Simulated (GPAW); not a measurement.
# VI3 monolayer in an electric field, part 2 of 2

How does VI3 monolayer screen a perpendicular field?

GPAW 26.7.0; GPAW, PAW setups; layer in a repeated cell with vacuum, relaxation of atoms and in-plane cell (the session's first sound run).

So far. Step 5 (Field on): The dipole is now -0.131 e Å, against 0.0015 in the run without a field.

**7. Field on**

Level of this step: GPAW, PAW setups; slab in vacuum (GPAW).

Input file run.py:

```python
import json
import numpy as np
from ase import Atoms
from gpaw import GPAW, PW
from gpaw.external import ConstantElectricField

slab = Atoms(
    ['I', 'I', 'I', 'V', 'V', 'I', 'I', 'I'],
    positions=[
        [4.49674, 0.00000, 8.00000],
        [-2.24837, 3.89429, 8.00000],
        [1.31880, 2.28421, 8.00000],
        [0.00000, 4.11901, 9.59201],
        [3.56717, 2.05950, 9.59201],
        [2.63759, 0.00000, 11.18403],
        [-1.31880, 2.28421, 11.18403],
        [2.24837, 3.89429, 11.18403]],
    cell=[[7.13433, 0.0, 0.0], [-3.56716, 6.17851, 0.0], [0.0, 0.0, 19.184]],
    pbc=[True, True, False],
    magmoms=[0.0, 0.0, 0.0, 1.0, 1.0, 0.0, 0.0, 0.0])

slab.calc = GPAW(mode=PW(400), xc='PBE', kpts={'size': (6, 6, 1), 'gamma': True},
                 occupations={'name': 'fermi-dirac', 'width': 0.05}, nbands='160%',
                 convergence={'density': 1e-05}, maxiter=200,
                 poissonsolver={'dipolelayer': 'xy'},
                 external=ConstantElectricField(0.05, [0, 0, 1]),
                 symmetry={'tolerance': 1e-3}, txt='slab.txt')
result = {}
energy = slab.get_potential_energy()
fermi = slab.calc.get_fermi_level()
v = slab.calc.get_electrostatic_potential().mean((0, 1)) - fermi
n = slab.calc.get_pseudo_density().mean((0, 1))
L = slab.cell[2, 2]
z = np.arange(len(v)) * L / len(v)
low, high = slab.positions[:, 2].min(), slab.positions[:, 2].max()
below, above = np.interp([low - 5.8, high + 5.8], z, v)
slopes = [np.interp(x, z, np.gradient(v, z)) for x in (low - 5.8, high + 5.8)]
eps = np.array([[slab.calc.get_eigenvalues(k, s) for k in range(len(slab.calc.get_ibz_k_points()))]
                for s in range(slab.calc.get_number_of_spins())]) - fermi
top, bottom = eps[eps < 0].max(), eps[eps > 0].min()
dipole = slab.get_dipole_moment()[2]
print(f'energy {energy:.4f} eV, Fermi level {fermi:.4f} eV, dipole {dipole:.5f} e A')
print(f'potential 5.8 A off the faces, from the Fermi level: lower {below:.4f} eV, upper {above:.4f} eV')
print(f'slope of the potential there: lower {slopes[0]:.5f}, upper {slopes[1]:.5f} eV/A')
print(f'nearest levels on the mesh: {top:.4f} and {bottom:.4f} eV')
print('magnetic moment', round(slab.get_magnetic_moment(), 3))
result.update(energy=energy, fermi=fermi, dipole=dipole, below=below, above=above, slopes=slopes, edges=[top, bottom],
              z=z.tolist(), v=v.tolist(), n=n.tolist(), positions=slab.positions.tolist(),
              forces=slab.get_forces(apply_constraint=False).tolist(), moments=slab.get_magnetic_moments().tolist())
json.dump(result, open('result.json', 'w'))
```

Command:

```console
$ OMP_NUM_THREADS=1 OPENBLAS_NUM_THREADS=1 python run.py
```

The log of the run:

```text
energy -29.9708 eV, Fermi level -2.3280 eV, dipole 0.06542 e A
potential 5.8 A off the faces, from the Fermi level: lower 5.4553 eV, upper 5.1868 eV
slope of the potential there: lower -0.00004, upper 0.00004 eV/A
nearest levels on the mesh: -0.0318 and 0.0259 eV
magnetic moment 4.0
```

The job ended after 22 min (1 thread of Arm Neoverse V2, shared host; peak memory 1.1 GiB).

The electrostatic potential energy of an electron (without an applied field's), less the Fermi level, planar mean by z:

| z (Å) | electrostatic potential energy of an electron (without an applied field's), less the Fermi level, planar mean (eV) |
| --- | --- |
| 0 | 5.32 |
| 1 | 5.46 |
| 2 | 5.46 |
| 3 | 5.46 |
| 4 | 5.45 |
| 5 | 5.45 |
| 6 | 5.30 |
| 7 | 2.64 |
| 8 | -14.4 |
| 9 | -1.16 |
| 10 | -1.69 |
| 11 | -12.9 |
| 12 | 0.516 |
| 13 | 4.94 |
| 14 | 5.17 |
| 15 | 5.19 |
| 16 | 5.19 |
| 17 | 5.19 |
| 18 | 5.19 |
| 19 | 5.25 |

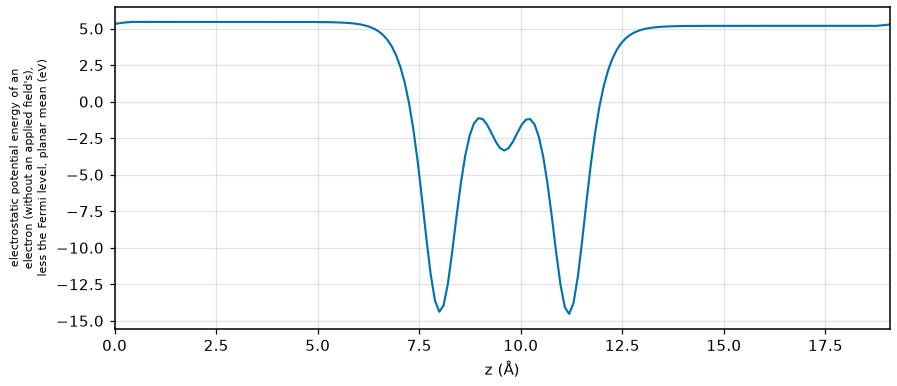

Electrostatic potential energy of an electron (without an applied field's), less the Fermi level, planar mean, plotted against z.

**8. In a field**

run.py: that of step 7 with these lines changed.

```diff
@@ -25,3 +25,3 @@
                  poissonsolver={'dipolelayer': 'xy'},
-                 external=ConstantElectricField(0.05, [0, 0, 1]),
+                 external=ConstantElectricField(0.1, [0, 0, 1]),
                  symmetry={'tolerance': 1e-3}, txt='slab.txt')
```

The log of the run:

```text
energy -29.9757 eV, Fermi level -2.3282 eV, dipole 0.13085 e A
potential 5.8 A off the faces, from the Fermi level: lower 5.5901 eV, upper 5.0529 eV
slope of the potential there: lower -0.00005, upper 0.00004 eV/A
nearest levels on the mesh: -0.0318 and 0.0259 eV
magnetic moment 4.0
```

The job ended after 21 min (1 thread; peak memory 1.1 GiB).

Table of electrostatic potential energy of an electron (without an applied field's), less the Fermi level, planar mean by z:

| z (Å) | electrostatic potential energy of an electron (without an applied field's), less the Fermi level, planar mean (eV) |
| --- | --- |
| 0 | 5.32 |
| 1 | 5.59 |
| 2 | 5.59 |
| 3 | 5.59 |
| 4 | 5.59 |
| 5 | 5.58 |
| 6 | 5.44 |
| 7 | 2.75 |
| 8 | -14.3 |
| 9 | -1.13 |
| 10 | -1.71 |
| 11 | -12.9 |
| 12 | 0.407 |
| 13 | 4.81 |
| 14 | 5.04 |
| 15 | 5.05 |
| 16 | 5.05 |
| 17 | 5.05 |
| 18 | 5.05 |
| 19 | 5.18 |

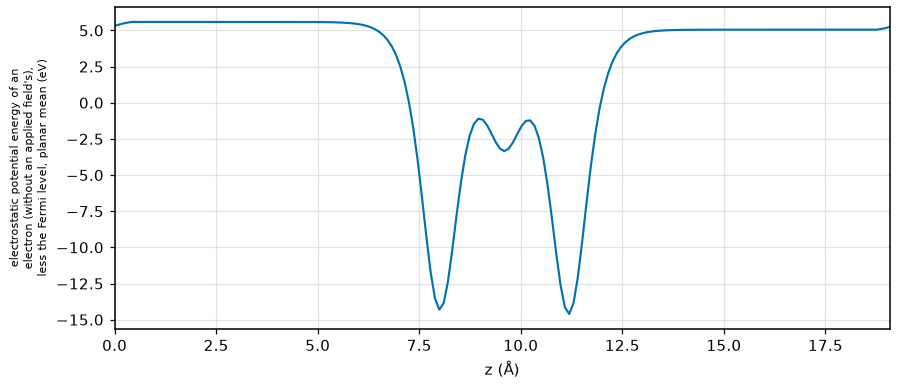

Electrostatic potential energy of an electron (without an applied field's), less the Fermi level, planar mean against z.

The dipole is now 0.131 e Å, against 0.0015 in the run without a field.

**9. Field on**

run.py: that of step 8 with these lines changed.

```diff
@@ -25,3 +25,3 @@
                  poissonsolver={'dipolelayer': 'xy'},
-                 external=ConstantElectricField(0.1, [0, 0, 1]),
+                 external=ConstantElectricField(0.2, [0, 0, 1]),
                  symmetry={'tolerance': 1e-3}, txt='slab.txt')
```

The log of the run:

```text
energy -29.9953 eV, Fermi level -2.3292 eV, dipole 0.26175 e A
potential 5.8 A off the faces, from the Fermi level: lower 5.8604 eV, upper 4.7859 eV
slope of the potential there: lower -0.00005, upper 0.00003 eV/A
nearest levels on the mesh: -0.0316 and 0.0258 eV
magnetic moment 4.0
```

Elapsed: 21 min, on 1 thread; peak memory 1.1 GiB.

Table of electrostatic potential energy of an electron (without an applied field's), less the Fermi level, planar mean by z:

| z (Å) | electrostatic potential energy of an electron (without an applied field's), less the Fermi level, planar mean (eV) |
| --- | --- |
| 0 | 5.32 |
| 1 | 5.86 |
| 2 | 5.86 |
| 3 | 5.86 |
| 4 | 5.86 |
| 5 | 5.85 |
| 6 | 5.70 |
| 7 | 2.98 |
| 8 | -14.1 |
| 9 | -1.08 |
| 10 | -1.74 |
| 11 | -13.1 |
| 12 | 0.190 |
| 13 | 4.55 |
| 14 | 4.77 |
| 15 | 4.79 |
| 16 | 4.79 |
| 17 | 4.79 |
| 18 | 4.79 |
| 19 | 5.04 |

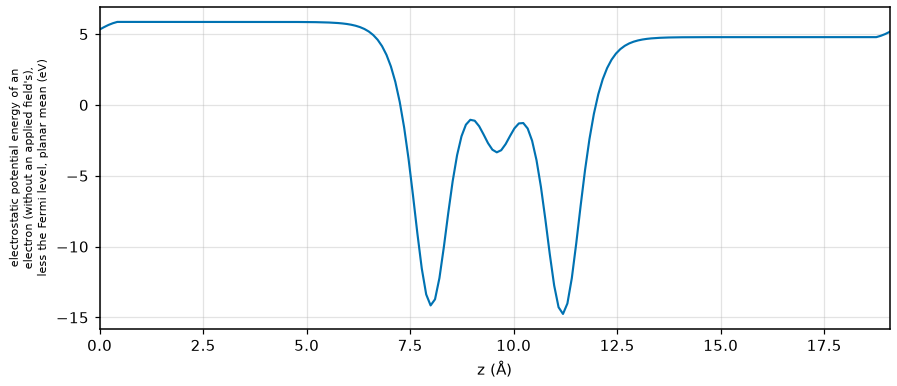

Electrostatic potential energy of an electron (without an applied field's), less the Fermi level, planar mean, plotted against z.

The dipole is now 0.262 e Å, against 0.0015 in the run without a field.

**10. In a field**

run.py: that of step 9 with these lines changed.

```diff
@@ -25,3 +25,3 @@
                  poissonsolver={'dipolelayer': 'xy'},
-                 external=ConstantElectricField(0.2, [0, 0, 1]),
+                 external=ConstantElectricField(0.3, [0, 0, 1]),
                  symmetry={'tolerance': 1e-3}, txt='slab.txt')
```

The log of the run:

```text
energy -30.0280 eV, Fermi level -2.3309 eV, dipole 0.39272 e A
potential 5.8 A off the faces, from the Fermi level: lower 6.1321 eV, upper 4.5199 eV
slope of the potential there: lower -0.00006, upper 0.00003 eV/A
nearest levels on the mesh: -0.0313 and 0.0255 eV
magnetic moment 4.0
```

Elapsed: 22 min, on 1 thread; peak memory 1.1 GiB.

The electrostatic potential energy of an electron (without an applied field's), less the Fermi level, planar mean by z:

| z (Å) | electrostatic potential energy of an electron (without an applied field's), less the Fermi level, planar mean (eV) |
| --- | --- |
| 0 | 5.33 |
| 1 | 6.13 |
| 2 | 6.13 |
| 3 | 6.13 |
| 4 | 6.13 |
| 5 | 6.12 |
| 6 | 5.96 |
| 7 | 3.21 |
| 8 | -14.0 |
| 9 | -1.03 |
| 10 | -1.78 |
| 11 | -13.2 |
| 12 | -0.0278 |
| 13 | 4.29 |
| 14 | 4.51 |
| 15 | 4.52 |
| 16 | 4.52 |
| 17 | 4.52 |
| 18 | 4.52 |
| 19 | 4.90 |

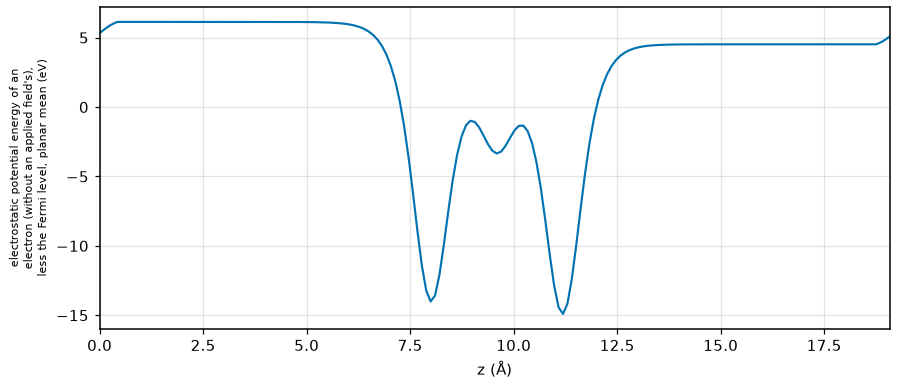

Electrostatic potential energy of an electron (without an applied field's), less the Fermi level, planar mean, plotted against z.

The dipole is now 0.393 e Å, against 0.0015 in the run without a field.

**11. The series**

The members are put on one axis.

This step: induced dipole against applied field (GPAW 26.7.0).

Table of dipole along the normal by field:

| field (V/Å) | dipole along the normal (e·Å) |
| --- | --- |
| -0.200 | -0.262 |
| -0.100 | -0.131 |
| -0.050 | -0.0654 |
| 0.000 | 0.00149 |
| 0.050 | 0.0654 |
| 0.100 | 0.131 |
| 0.200 | 0.262 |
| 0.300 | 0.393 |

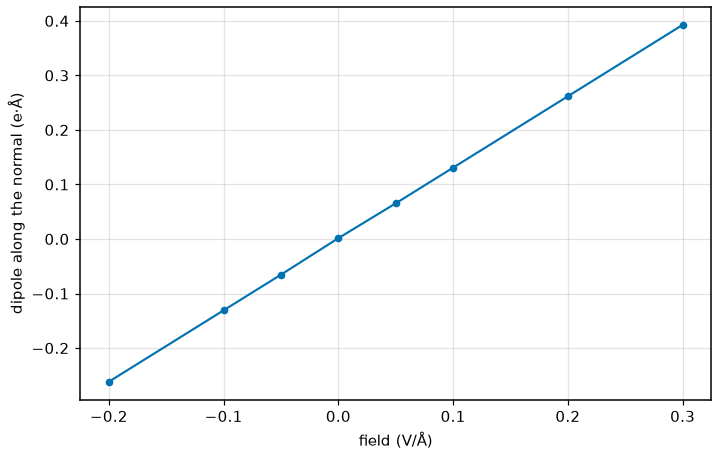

Dipole along the normal against field.

**12. A changed run**

One more run, with changed settings.

This step: GPAW, PAW setups; slab in vacuum (GPAW 26.7.0).

run.py: that of step 10 with these lines changed.

```diff
@@ -4,3 +4,2 @@
 from gpaw import GPAW, PW
-from gpaw.external import ConstantElectricField
 
@@ -21,7 +20,6 @@
 
-slab.calc = GPAW(mode=PW(400), xc='PBE', kpts={'size': (6, 6, 1), 'gamma': True},
+slab.calc = GPAW(mode=PW(60), xc='PBE', kpts={'size': (6, 6, 1), 'gamma': True},
                  occupations={'name': 'fermi-dirac', 'width': 0.05}, nbands='160%',
-                 convergence={'density': 1e-05}, maxiter=200,
+                 convergence={'density': 1e-05}, maxiter=75,
                  poissonsolver={'dipolelayer': 'xy'},
-                 external=ConstantElectricField(0.3, [0, 0, 1]),
                  symmetry={'tolerance': 1e-3}, txt='slab.txt')
```

The log of the run:

```text
energy 268.6539 eV, Fermi level -0.3830 eV, dipole 0.00154 e A
potential 5.8 A off the faces, from the Fermi level: lower 4.3486 eV, upper 4.3444 eV
slope of the potential there: lower -0.08295, upper 0.08295 eV/A
nearest levels on the mesh: -0.9044 and 0.8438 eV
magnetic moment 0.0
```

The job ended after 24 s (1 thread; peak memory 0.16 GiB).

The run finished. A setting was moved off its sound value on purpose, so it serves as a test and not as the result.

The fault put into the input: a cutoff far too low (ecut = 60).

Side by side:

| quantity | this run | sound run | difference |
| --- | --- | --- | --- |
| sum of the site moments (μB) | -7.206e-6 | 3.5203 | -3.52 |

The two runs differ clearly in the sum of the site moments: -7.2e-6 μB against 3.52 μB.

**13. Outcome**

| Item | Value |
| --- | --- |
| work function, both faces | 5.32 eV |
| dipole along the normal | 0.0015 e Å, near the numerical noise |
| induced dipole per field | 1.31 e Å per V/Å |
| out-of-plane polarisability per area, α/(ε0 A) | 5.37 Å |

**Reading.** The field induces 1.31 e Å per V/Å, a polarisable thickness α/(ε0 A) of 5.37 Å beside 3.18 Å between the outermost nuclei. A perfect conductor would give the distance between its two image planes; a dielectric of thickness t gives t(1 - 1/ε). The induced dipole is linear in the field over this range. The small printed dipole stands for a step of -6.1 meV from the lower to the upper face, and the probes find -4.0 meV; values this small are near the numerical noise of both. One magnetic start was tried; another order may lie lower. The layer's cell and atoms come from the relaxation; spin-orbit coupling and temperature are left out.

[Logs are printed without paths, hosts, clocks, repeated set-up lines and the standing remarks that a program may print on its own settings, such as how far it seeks lower states.]

[Hosts, paths, dates, database ids (printed as entryN), source tags and the programs' standing remarks are cut or masked in the printed files.]
